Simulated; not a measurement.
# Stretching the linear Na chain

Aim: how do moment and conductance of the linear Na chain follow its length?

Calculated with an electronic-structure code; DFT LDA, plane waves, PAW; relaxation of a chain's period, in the first sound run; inputs show where later runs differ.

## Step 1: The starting structure

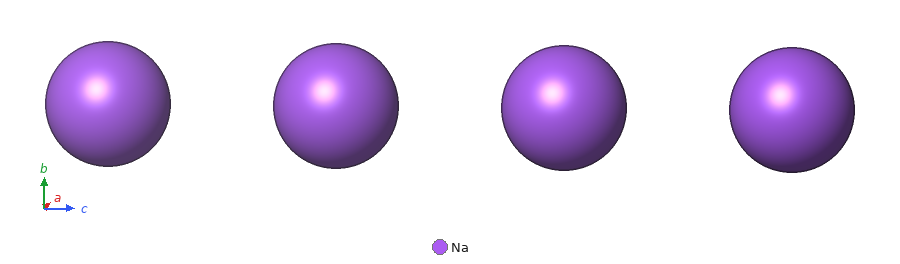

The starting structure, seen from the side, with the c axis across the page (sodium purple). 1×1×3 cells are drawn. Some periodic images of atoms are drawn too.

The cell holds 1 atom: 1 Na. Cell: a = 7.500 Å, b = 7.500 Å, c = 3.088 Å, α = 90.0°, β = 90.0°, γ = 90.0°. Vacuum lies along a and b. The structure's axis is c.

## Step 2: Relaxing the period

Band widths follow the bond lengths, so the chain is relaxed first. The atoms and the third cell vector are free; the box across stays fixed as vacuum. Moments are seeded so that a magnetic state can form if it lies lower. A Fermi-Dirac smearing is set since the result may be a metal. The pressure printed is a third of the stress's trace over the whole box, vacuum included; only the stress along the axis is relaxed.

File input.yaml:

```yaml
crystal:
  lattice:
    - [7.5, 0.0, 0.0]
    - [0.0, 7.5, 0.0]
    - [0.0, 0.0, 3.0876]
  atoms:
    - { symbol: Na, position: [0.5, 0.5, 0.0], spin: 0.5 }
magnetization:
  spin_polarized: true
kpoints:
  mp_grid: { grid: [1, 1, 26] }
scf:
  occupations: { method: fermi_dirac, width: 0.05 }
hamiltonian:
  xc: lda
relax:
  cell: { fix: [a, b, alpha, beta, gamma] }
  max_steps: 60
```

The run is started by

```
$ dft run input.yaml --threads 4 --pin off --max-ram 8192MiB --backend cpu --events-out ev --progress --plain --runs-dir out
```

Numbers of over 12 decimals in the logs are rounded to 6 here.

What it wrote:

```text
Engine: dft, aarch64-unknown-linux-gnu
Pseudopotentials: kind: paw
Pseudopotential: Na, paw, valence charge 9, recommended cutoff 420 eV (normal), Na.paw
Functional definition: SPW92
  exchange = slater_x
  correlation = pw_c
Crystal: 1 atoms, lattice volume = 173.678 Å³
Basis set: ecut = 420 eV, 3395 PW (Γ)
Bands: 9, of which v1, the nominal top of the filled ones, is band 5 counted from 1 (4 counted from 0)
Symmetry: 16 space group operations
Space group: P4/mmm (ITA 123), of the structure as read, at distance tolerance 5.6e-5 Å
Magnetic group: BNS 123.339 (UNI 999), of the structure as read, at distance tolerance 5.6e-5 Å
k-points: 14 of 26
Non-local potential: Na, projectors of the file, l = 0: 3, l = 1: 2, l = 2: 1
PAW form: soft (Blöchl's): semilocal exchange-correlation on the pseudo side does not see the compensation charge
PAW frozen core: Na, regenerated for the run's functional, and the local potential with it (the file was generated under x = pbe(κ = 0.804, μ = 0.219515), c = pbe(β = 0.066725))
PAW one-centre angular grid: Na, 110 points (default); XC on 64 Gauss nodes
Initial density: superposition of atomic densities (neutral atoms: chi_scale 0, normalization atom)
Starting moments: Σ|m| = 0.5 μB on 1 of 1 site
Initial wavefunctions: pseudopotential atomic-orbital guess
Functional: x = slater, c = lda
iter 1 solved again at ethr=2.31e-4 eV; its pass at ethr=3.10e-3 eV (dr2=2.08e-2 eV) is discarded
SCF iter   1: F=—  HF=-1465.960196 eV  |F-HF|=—  |Δ(HF+E_count)|=         —  Δρ=1.79e-2 (↑1.79e-2 ↓1.48e-2)  dr2=2.14e-2  dr2_m=4.22e-1  M=0.015 μB ∫|m|=0.032 μB  β_m=0.30  ethr=2.31e-4  ⟨swp⟩=1.1  Hψ=2040  notcnv=0
preconditioner: auto → none  [insulator: Δε(μ)=0.205 eV  Ē_g=4.137 eV  σ=0.050 eV  W_gap=0.77  n_scr=8 (ndim 8)  ℏωp=2.8 eV  f_vac=0.529  D(μ)=0.36/eV (n_scr^D=0)  ε∞_Penn≈1.5]
SCF iter   2: F=—  HF=-1466.002209 eV  |F-HF|=—  |Δ(HF+E_count)|=   4.20e-2  Δρ=1.23e-2 (↑1.23e-2 ↓1.09e-2)  dr2=7.93e-3  dr2_m=2.14e-1  M=0.010 μB ∫|m|=0.023 μB  β_m=0.30  ethr=2.31e-4  ⟨swp⟩=1.6  Hψ=357  notcnv=0
SCF iter   3: F=—  HF=-1466.025503 eV  |F-HF|=—  |Δ(HF+E_count)|=   2.33e-2  Δρ=8.46e-3 (↑8.06e-3 ↓8.46e-3)  dr2=5.42e-4  dr2_m=1.09e-1  M=0.007 μB ∫|m|=0.017 μB  β_m=0.30  ethr=8.81e-5  ⟨swp⟩=2.5  Hψ=444  notcnv=0
SCF iter   4: F=—  HF=-1466.037330 eV  |F-HF|=—  |Δ(HF+E_count)|=   1.18e-2  Δρ=5.89e-3 (↑5.88e-3 ↓5.89e-3)  dr2=1.67e-5  dr2_m=5.51e-2  M=0.005 μB ∫|m|=0.013 μB  β_m=0.30  ethr=6.02e-6  ⟨swp⟩=1.8  Hψ=322  notcnv=0
SCF iter   5: F=—  HF=-1466.043285 eV  |F-HF|=—  |Δ(HF+E_count)|=   5.96e-3  Δρ=4.20e-3 (↑4.19e-3 ↓4.20e-3)  dr2=6.79e-6  dr2_m=2.80e-2  M=0.004 μB ∫|m|=0.009 μB  β_m=0.30  ethr=1.86e-7  ⟨swp⟩=2.0  Hψ=378  notcnv=0
SCF iter   6: F=—  HF=-1466.046302 eV  |F-HF|=—  |Δ(HF+E_count)|=   3.02e-3  Δρ=2.99e-3 (↑2.99e-3 ↓2.99e-3)  dr2=3.43e-8  dr2_m=1.43e-2  M=0.003 μB ∫|m|=0.007 μB  β_m=0.30  ethr=1.11e-9  ⟨swp⟩=3.0  Hψ=975  notcnv=0
Mixer restart at iter 6: flushing history
spin-set hold released at iteration 6 (site moments contracting): the magnetisation degrees of freedom join the quasi-Newton model from the next iteration; the mixer history was flushed
SCF iter   7: F=—  HF=-1466.047831 eV  |F-HF|=—  |Δ(HF+E_count)|=   1.53e-3  Δρ=2.14e-3 (↑2.14e-3 ↓2.14e-3)  dr2=1.31e-8  dr2_m=7.26e-3  M=0.002 μB ∫|m|=0.005 μB  β_m=0.65  ethr=3.81e-10  ⟨swp⟩=4.6  Hψ=773  notcnv=0
SCF iter   8: F=—  HF=-1466.049420 eV  |F-HF|=—  |Δ(HF+E_count)|=   1.59e-3  Δρ=2.40e-5 (↑2.40e-5 ↓2.36e-5)  dr2=5.17e-9  dr2_m=8.98e-7  M=0.000 μB ∫|m|=0.000 μB  β_m=0.82  ethr=1.45e-10  ⟨swp⟩=6.0  Hψ=958  notcnv=0
SCF iter   9: F=—  HF=-1466.049422 eV  |F-HF|=—  |Δ(HF+E_count)|=   1.39e-6  Δρ=5.72e-6 (↑5.13e-6 ↓5.72e-6)  dr2=1.44e-9  dr2_m=4.63e-8  M=0.000 μB ∫|m|=0.000 μB  β_m=0.91  ethr=5.75e-11  ⟨swp⟩=3.6  Hψ=656  notcnv=0
SCF iter  10: F=—  HF=-1466.049422 eV  |F-HF|=—  |Δ(HF+E_count)|=   8.59e-8  Δρ=8.82e-7 (↑8.82e-7 ↓8.71e-7)  dr2=2.40e-9  dr2_m=3.15e-11  M=0.000 μB ∫|m|=0.000 μB  β_m=0.73  ethr=1.60e-11  ⟨swp⟩=3.2  Hψ=606  notcnv=0
SCF iter  11: F=—  HF=-1466.049422 eV  |F-HF|=—  |Δ(HF+E_count)|=   1.84e-9  Δρ=1.19e-7 (↑1.19e-7 ↓1.18e-7)  dr2=1.78e-13  dr2_m=2.23e-11  M=0.000 μB ∫|m|=0.000 μB  β_m=0.87  ethr=1.60e-11  ⟨swp⟩=3.0  Hψ=616  notcnv=0
SCF iter  12: F=-1466.049422 eV  HF=-1466.049422 eV  |F-HF|=3.18e-12  |Δ(HF+E_count)|=  1.43e-10  Δρ=1.96e-8 (↑1.89e-8 ↓1.96e-8)  dr2=3.75e-15  dr2_m=5.88e-13  M=0.000 μB ∫|m|=0.000 μB  ethr=1.00e-12  ⟨swp⟩=1.8  Hψ=396  notcnv=0
WARN: the starting moments were not kept: the SCF closed with an absolute magnetisation of 1.0e-6 μB, where they sum to 0.5 μB in size (1 site). That is at most 0.1 of that sum. Measured as dr2_m measures the in/out step, that magnetisation stands 1.0e-13 eV from none, at or under the dr2_threshold of 1.0e-7 eV: it is no larger than a step whose dr2_m would equal this threshold. The system may hold no moment; this SC [...]
SCF 1 converged in 12 iterations: F = -1466.049422 eV  dr2 = 3.75e-15
  greatest PAW one-centre occupation: 0.999 electrons in one spin orbital (limit 2), on the Na atom at site 0 (counted from 0), in its partial waves of l = 0
relax step   1: F+E_penalty+E_count = -1466.04942172 eV  Δ(F+E_penalty+E_count) = +0.000e0 eV  max|allowed force component| = 0.000e0 eV/Å  Δτ_max = 0.0000 Å  P = -0.146 GPa  Ω = 173.678 Å³  fix = [a, b, alpha, beta, gamma]  reactions: a -0.394, b -0.394 GPa  (12 SCF iters, dr2 threshold 1.00e-7 eV, accepted)
Crystal: 1 atoms, lattice volume = 174.692 Å³
Basis set: ecut = 420 eV, 3427 PW (Γ)
Initial density: handed on by an earlier stage of this run
Starting moments: Σ|m| = 0.5 μB on 1 of 1 site; this step starts from the density that it was given
Initial wavefunctions: those handed on with the density
iter 1 solved again at ethr=8.54e-8 eV; its pass at ethr=3.10e-3 eV (dr2=7.69e-6 eV) is discarded
SCF iter   1: F=—  HF=-1466.051505 eV  |F-HF|=—  |Δ(HF+E_count)|=         —  Δρ=9.81e-5 (↑9.81e-5 ↓8.06e-5)  dr2=4.25e-6  dr2_m=1.25e-5  M=-0.000 μB ∫|m|=0.000 μB  β_m=0.30  ethr=8.54e-8  ⟨swp⟩=2.9  Hψ=2143  notcnv=0
preconditioner: auto → none  [insulator: Δε(μ)=0.300 eV  Ē_g=4.089 eV  σ=0.050 eV  W_gap=0.91  n_scr=8 (ndim 8)  ℏωp=2.8 eV  f_vac=0.555  D(μ)=0.28/eV (n_scr^D=0)  ε∞_Penn≈1.5]
SCF iter   2: F=—  HF=-1466.051509 eV  |F-HF|=—  |Δ(HF+E_count)|=   4.02e-6  Δρ=6.81e-5 (↑6.81e-5 ↓5.70e-5)  dr2=1.77e-6  dr2_m=6.14e-6  M=-0.000 μB ∫|m|=0.000 μB  β_m=0.63  ethr=4.72e-8  ⟨swp⟩=1.0  Hψ=252  notcnv=0
[...]
SCF iter   3: F=—  HF=-1466.059494 eV  |F-HF|=—  |Δ(HF+E_count)|=   2.36e-4  Δρ=2.24e-5 (↑2.02e-5 ↓2.24e-5)  dr2=4.71e-7  dr2_m=6.05e-7  M=-0.000 μB ∫|m|=0.000 μB  β_m=0.65  ethr=1.11e-6  ⟨swp⟩=2.4  Hψ=349  notcnv=0
SCF iter   4: F=—  HF=-1466.059494 eV  |F-HF|=—  |Δ(HF+E_count)|=   1.71e-7  Δρ=7.36e-6 (↑7.36e-6 ↓4.29e-6)  dr2=2.27e-8  dr2_m=5.12e-8  M=-0.000 μB ∫|m|=0.000 μB  β_m=0.69  ethr=1.11e-9  ⟨swp⟩=4.0  Hψ=746  notcnv=0
iter 5 did not close the SCF: its close was put off for a magnetic moment that had not settled (scf_convergence_deferred on its scf_iter line)
SCF iter   5: F=-1466.059494 eV  HF=-1466.059494 eV  |F-HF|=3.67e-9  |Δ(HF+E_count)|=   5.99e-8  Δρ=1.52e-6 (↑1.52e-6 ↓1.18e-6)  dr2=2.63e-10  dr2_m=3.02e-9  M=-0.000 μB ∫|m|=0.000 μB  β_m=0.84  ethr=2.53e-10  ⟨swp⟩=2.0  Hψ=844  notcnv=0
iter 6 did not close the SCF: its close was put off for a magnetic moment that had not settled (scf_convergence_deferred on its scf_iter line)
SCF iter   6: F=-1466.059494 eV  HF=-1466.059494 eV  |F-HF|=1.04e-10  |Δ(HF+E_count)|=   4.57e-9  Δρ=1.29e-7 (↑1.29e-7 ↓1.21e-7)  dr2=3.29e-13  dr2_m=2.59e-11  M=-0.000 μB ∫|m|=0.000 μB  β_m=0.89  ethr=2.92e-12  ⟨swp⟩=1.0  Hψ=746  notcnv=0
SCF iter   7: F=-1466.059494 eV  HF=-1466.059494 eV  |F-HF|=6.14e-12  |Δ(HF+E_count)|=  1.26e-10  Δρ=2.71e-8 (↑2.51e-8 ↓2.71e-8)  dr2=5.04e-14  dr2_m=1.13e-12  M=-0.000 μB ∫|m|=0.000 μB  ethr=1.00e-12  ⟨swp⟩=1.0  Hψ=630  notcnv=0
the starting moments were not kept: the SCF closed with an absolute magnetisation of 1.3e-6 μB, where they sum to 0.5 μB in size (1 site). That is at most 0.1 of that sum. Measured as dr2_m measures the in/out step, that magnetisation stands 1.2e-13 eV from none, at or under the dr2_threshold of 1.0e-7 eV: it is no larger than a step whose dr2_m would equal this threshold.
SCF 3 converged in 7 iterations: F = -1466.059494 eV  dr2 = 5.04e-14
relax step   3: F+E_penalty+E_count = -1466.05949430 eV  Δ(F+E_penalty+E_count) = -7.981e-3 eV  max|allowed force component| = 0.000e0 eV/Å  Δτ_max = 0.0000 Å  P = -0.243 GPa  Ω = 182.254 Å³  energy of the carried Pulay correction = -6.050e-6 eV  fix = [a, b, alpha, beta, gamma]  reactions: a -0.384, b -0.384 GPa  (7 SCF iters, dr2 threshold 1.00e-7 eV, accepted)
[...]
relax step   4: F+E_penalty+E_count = -1466.05964666 eV  Δ(F+E_penalty+E_count) = -1.524e-4 eV  max|allowed force component| = 0.000e0 eV/Å  Δτ_max = 0.0000 Å  P = -0.254 GPa  Ω = 183.360 Å³  energy of the carried Pulay correction = -6.802e-6 eV  fix = [a, b, alpha, beta, gamma]  reactions: a -0.383, b -0.383 GPa  (6 SCF iters, accepted)
Initial wavefunctions: pseudopotential atomic-orbital guess (no wavefunctions were taken with the density)
iter 1 solved again at ethr=8.60e-8 eV; its pass at ethr=3.10e-3 eV (dr2=7.74e-6 eV) is discarded
SCF iter   1: F=—  HF=-1466.058859 eV  |F-HF|=—  |Δ(HF+E_count)|=         —  Δρ=9.18e-5 (↑9.18e-5 ↓9.18e-5)  dr2=1.67e-6  dr2_m=7.11e-13  M=-0.000 μB ∫|m|=0.000 μB  β_m=0.30  ethr=8.60e-8  ⟨swp⟩=3.1  Hψ=2376  notcnv=0
preconditioner: auto → none  [insulator: Δε(μ)=0.273 eV  Ē_g=3.958 eV  σ=0.050 eV  W_gap=0.88  n_scr=8 (ndim 8)  ℏωp=2.7 eV  f_vac=0.549  D(μ)=0.36/eV (n_scr^D=0)  ε∞_Penn≈1.5]
SCF iter   2: F=—  HF=-1466.059305 eV  |F-HF|=—  |Δ(HF+E_count)|=   4.47e-4  Δρ=6.42e-5 (↑6.42e-5 ↓6.42e-5)  dr2=6.51e-7  dr2_m=4.17e-13  M=-0.000 μB ∫|m|=0.000 μB  β_m=0.50  ethr=1.85e-8  ⟨swp⟩=1.5  Hψ=266  notcnv=0
SCF iter   3: F=—  HF=-1466.059666 eV  |F-HF|=—  |Δ(HF+E_count)|=   3.61e-4  Δρ=1.77e-5 (↑1.77e-5 ↓1.77e-5)  dr2=6.05e-8  dr2_m=9.61e-14  M=-0.000 μB ∫|m|=0.000 μB  β_m=0.62  ethr=7.24e-9  ⟨swp⟩=1.6  Hψ=270  notcnv=0
SCF iter   4: F=—  HF=-1466.059694 eV  |F-HF|=—  |Δ(HF+E_count)|=   2.82e-5  Δρ=1.31e-7 (↑1.29e-7 ↓1.31e-7)  dr2=2.20e-10  dr2_m=1.22e-14  M=-0.000 μB ∫|m|=0.000 μB  β_m=0.64  ethr=6.72e-10  ⟨swp⟩=1.5  Hψ=266  notcnv=0
SCF iter   5: F=—  HF=-1466.059694 eV  |F-HF|=—  |Δ(HF+E_count)|=  1.62e-10  Δρ=4.54e-8 (↑4.54e-8 ↓4.52e-8)  dr2=2.61e-11  dr2_m=3.65e-15  M=-0.000 μB ∫|m|=0.000 μB  β_m=0.76  ethr=2.44e-12  ⟨swp⟩=2.4  Hψ=355  notcnv=0
SCF iter   6: F=-1466.059694 eV  HF=-1466.059694 eV  |F-HF|=2.27e-13  |Δ(HF+E_count)|=  1.32e-10  Δρ=4.41e-9 (↑4.32e-9 ↓4.41e-9)  dr2=1.07e-12  dr2_m=6.71e-17  M=-0.000 μB ∫|m|=0.000 μB  ethr=1.00e-12  ⟨swp⟩=4.4  Hψ=758  notcnv=0
the starting moments were not kept: the SCF closed with an absolute magnetisation of 8.7e-9 μB, where they sum to 0.5 μB in size (1 site). That is at most 0.1 of that sum. Measured as dr2_m measures the in/out step, that magnetisation stands 5.5e-18 eV from none, at or under the dr2_threshold of 1.0e-11 eV: it is no larger than a step whose dr2_m would equal this threshold.
SCF 5 converged in 6 iterations: F = -1466.059694 eV  dr2 = 1.07e-12
relax step   5: F+E_penalty+E_count = -1466.05969439 eV  Δ(F+E_penalty+E_count) = -4.773e-5 eV  max|allowed force component| = 0.000e0 eV/Å  Δτ_max = 0.0000 Å  P = -0.253 GPa  Ω = 183.360 Å³  fix = [a, b, alpha, beta, gamma]  reactions: a -0.383, b -0.383 GPa  stress off target by 7.80e-3 GPa on what of the cell is left free  SCF on the basis re-selected at this cell (its energy is not comparable with the rows above)  (6 SCF iters)
basis re-selected at this cell: Δ(F+E_penalty+E_count) = -4.773e-5 eV, ΔP = +0.001 GPa vs the last step (what re-selecting the basis moved, of the pressure what is left beyond the Pulay correction that the steps carried, after the strain that the cell walked since its last selection, with what the two solves' SCF thresholds leave and, on support functions, any second-order correction that the steps lacked; it is no measure of the basis error at this ecutwfc). This SCF's stress stands 7.80e-3 GPa from its target on what of the cell is left free (relax.cell.stress_tol is 5.00e-2 GPa) and its largest allowed force component is 0.00e0 eV/Å (relax.f_tol is 1.00e-2 eV/Å): [rest of the remark cut]
SCF converged after 6 iterations
Magnetization: -0.0000 μB (4.5000 up, 4.5000 down)
Absolute magnetization: 0.0000 μB (∫|ρ↑−ρ↓|, with the PAW one-centre terms)
Spin contamination: 0.0000 ħ² per cell (⟨S²⟩ above its minimum at these occupations)
Per-site moments (μB) at R_I (Å): [(-2.9298867616876053e-9, 1.344641)]
Free energy (F): -1466.059694 eV
Harris-Foulkes:  -1466.059694 eV  (|F-HF|=2.27e-13)
Internal energy: -1466.056108 eV  (E = F + TS)
E sigma→0 (E₀):  -1466.057901 eV
Entropy (-TS):   -0.003587 eV (-3.587 meV/atom)
Fermi energy:    -2.318674 eV
--- Per-component energies (eV) ---
  E_band       = -279.971791
  E_kinetic    = 119.325449
  E_local      = -1989.513111  (includes V_loc(G=0)·N_el)
  E_nonlocal   = 116.557389
  E_hartree    = 780.802665
  E_xc         = -36.362762
  E_vxc        = -47.313418  (∫ρ·V_xc dr)
  E_paw        = -244.750532  (= ΣΔE_a)
  E_vpaw       = -40.633453  (= ΣTr[D̂ρ^β])
  E_aug_tail   = -0.000015  (compensation charges beyond the density's cutoff)
  E_ewald      = -212.256082
  E_core_change = 0.140890  (= ΣΔE_core)
  E_smearing   = -0.003587  (= −TS)
  E_closure    = 0.000000  (closes the sum)
  Σ components = -1466.059694   (vs F -1466.059694, Δ=0.00e0)
--- Forces (eV/Å), atoms counted from 1 ---
  atom   1  Na    -0.00000000    -0.00000000    -0.00000000
  max |Σ_I F_I| component: 5.05e-29 eV/Å
--- Stress (GPa, compression-positive) ---
       -0.382712       0.000000       0.000000
        0.000000      -0.382712       0.000000
        0.000000       0.000000       0.007795
  P = ⅓ Tr σ = -0.2525 GPa (-2.525 kbar)
--- Relaxed structure (4 steps of the walk, 4 accepted, 1 SCFs on fresh bases) ---
  F+E_penalty+E_count = -1466.05969439 eV   max|allowed force component| = 0.000e0 eV/Å   (the final SCF, on the basis selected at the relaxed cell)
  cell:  # Å, volume = 183.3602 Å³
    - [7.5, 0.0, 0.0]
    - [0.0, 7.5, 0.0]
    - [0.0, 0.0, 3.259736]
  atoms:
    - { symbol: Na, position: [0.5, 0.5, 0.0] }
```

It took 5.1 s on 4 threads of Arm Neoverse V1, shared host; peak memory 0.34 GiB.

Relaxation path:

| step | energy less that of the first step (eV) | largest force component (eV/Å) | pressure (GPa) | volume (Å³) |
| --- | --- | --- | --- | --- |
| 1 | 0.0000 | 0.0000 | -0.15 | 173.68 |
| 2 | -0.0021 | 0.0000 | -0.16 | 174.69 |
| 3 | -0.0101 | 0.0000 | -0.24 | 182.25 |
| 4 | -0.0102 | 0.0000 | -0.25 | 183.36 |
| 5* | -0.0103 | 0.0000 | -0.25 | 183.36 |

Relaxation steps marked * repeat the geometry before them on a plane-wave basis chosen anew for their cell, so energy and pressure can jump there.

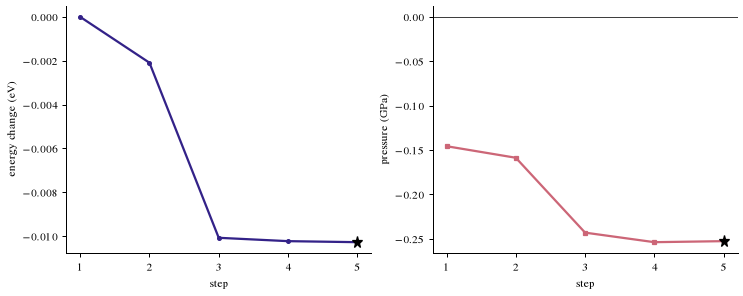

Energy and pressure along the relaxation. Stars mark steps on a basis chosen anew.

| cell as run | before | after | change |
| --- | --- | --- | --- |
| c (Å) | 3.088 | 3.260 | +5.6 % |

The relaxed structure:

```xyz
1
Lattice="7.5000 0.0000 0.0000 0.0000 7.5000 0.0000 0.0000 0.0000 3.2597" Properties=species:S:1:pos:R:3
Na    3.7500    3.7500    0.0000
```

This step gave:

| Item | Value |
| --- | --- |
| energy at zero smearing | -1466.0579 eV |
| cell length along the wire | 3.260 Å |

The cell's length comes to 3.260 Å with no moment.

## Step 3: At a set period, period over the relaxed period 0.88, k-mesh 1×1×28

This step: DFT LDA, plane waves, PAW; channels and complex bands of a perfect chain.

The period is set to 0.88 times the relaxed one: shorter bonds widen the bands.

The cell differs from the one that the last finished run ended in (c 3.260 → 2.869 Å).

input.yaml, the sections that differ from step 2:

```yaml
crystal:
  lattice:
    - [7.5, 0.0, 0.0]
    - [0.0, 7.5, 0.0]
    - [0.0, 0.0, 2.8685680215]
  atoms:
    - { symbol: Na, position: [0.5, 0.5, 0.0], spin: 0.5 }
kpoints:
  mp_grid: { grid: [1, 1, 28] }
output:
  transmission:
    e_range: [-2, 2]
    de: 0.035
    kmesh: [1, 1]
    reduced_basis: true
    leads: [[0, 0]]
  stress: true
# magnetization, scf, hamiltonian: as in step 2
# relax: removed
```

What it wrote:

```text
[...]
Crystal: 1 atoms, lattice volume = 161.357 Å³
Basis set: ecut = 420 eV, 3145 PW (Γ)
Bands: 9, of which v1, the nominal top of the filled ones, is band 5 counted from 1 (4 counted from 0)
Symmetry: 16 space group operations
[...]
k-points: 15 of 28
[...]
Starting moments: Σ|m| = 0.5 μB on 1 of 1 site
[...]
SCF iter  13: F=-1465.998018 eV  HF=-1465.998018 eV  |F-HF|=1.82e-12  |Δ(HF+E_count)|=  6.06e-10  Δρ=1.19e-8 (↑1.07e-8 ↓1.19e-8)  dr2=2.97e-15  dr2_m=1.86e-13  M=-0.000 μB ∫|m|=0.000 μB  ethr=1.02e-12  ⟨swp⟩=3.0  Hψ=592  notcnv=0
SCF 1 converged in 13 iterations: F = -1465.998018 eV  dr2 = 2.97e-15
[...]
transmission: 8 of 48 steps passed
transmission: 12 of 48 steps passed
[...]
transmission: 48 of 48 steps passed
SCF converged after 13 iterations
Magnetization: -0.0000 μB (4.5000 up, 4.5000 down)
Absolute magnetization: 0.0000 μB (∫|ρ↑−ρ↓|, with the PAW one-centre terms)
[...]
Per-site moments (μB) at R_I (Å): [(-9.746049733454988e-8, 1.183284)]
Free energy (F): -1465.998018 eV
[...]
Internal energy: -1465.992899 eV  (E = F + TS)
E sigma→0 (E₀):  -1465.995458 eV
Entropy (-TS):   -0.005119 eV (-5.119 meV/atom)
Fermi energy:    -2.153584 eV
[...]
--- Stress (GPa, compression-positive) ---
       -0.411416       0.000000       0.000000
        0.000000      -0.411416       0.000000
        0.000000       0.000000       0.996073
  P = ⅓ Tr σ = 0.0577 GPa (0.577 kbar)
--- Band table (eV; the first three rows and the last of 30) ---
[...]
--- Transmission ---
  basis      : 497 plane waves across, 4 finite elements along
  points     : 1, standing for a mesh of 1 x 1
  filling    : by the input's occupations and mesh, since the crystals that have channels conduct as metals do. If one of these is a semiconductor, that mesh has misplaced its level
  energies   : 115 from -2.000000 to 1.990000 eV about the Fermi level, 0.035000 eV apart; the leads are filled to 0.000000 eV, and channels, transmission and decay are at -0.005000 eV
  crystal 0  : Na1, at the sites [0, 0], period 2.8686 Å: whole cells are its period
    offset         : up to 0.0000 Å between an atom of the period and one for which it stands
    filled         : 0.2 meV under the level at which it is neutral
    channels       : 1.000000e0 up, 1.000000e0 down
    conductance    : 1.3774e14 S/m² at 300 K; may be off by some 0.0 % by where its bands' edges are placed, 0.0 % from the distance to neutral
```

Wall time 9.7 s (4 threads); peak memory 0.36 GiB; 33 s of CPU time.

In the SCF lines HF is the Harris–Foulkes energy and dr2 the Hartree energy of the density residual, in eV; the loop may stop once dr2 is under the threshold and the program's other checks hold. Hψ counts applications of the Hamiltonian.

Numbers from this step:

| Property | Result |
| --- | --- |
| energy at zero smearing | -1465.9955 eV |
| channels at the energy nearest the Fermi level, spin up | 1 |
| channels at the energy nearest the Fermi level, spin down | 1 |
| conductance of the lead as this run defines it | 1.0000 G₀ |
| band gap | 0 eV |

Open channels of the lead against energy, zero at the Fermi level:

| energy (eV) | spin up | spin down |
| --- | --- | --- |
| -1.510 | 0 | 0 |
| -0.985 | 1 | 1 |
| -0.495 | 1 | 1 |
| -0.005 | 1 | 1 |
| 0.485 | 1 | 1 |
| 1.010 | 1 | 1 |
| 1.500 | 1 | 1 |

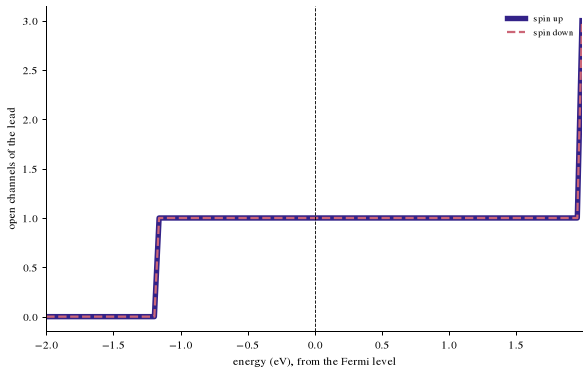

Open channels of the lead against energy.

At the computed energy nearest the Fermi level there are 1 spin-up and 1 spin-down channels, and the thermal average gives 1.000 G₀.

(Part 1 of 2 ends here.)

[Logs are printed without paths, hosts, clocks, repeated set-up lines and the standing remarks that a program may print on its own settings, such as how far it seeks lower states.]

[Hosts, paths, dates, database ids (printed as entryN), source tags and the programs' standing remarks are cut or masked in the printed files.]
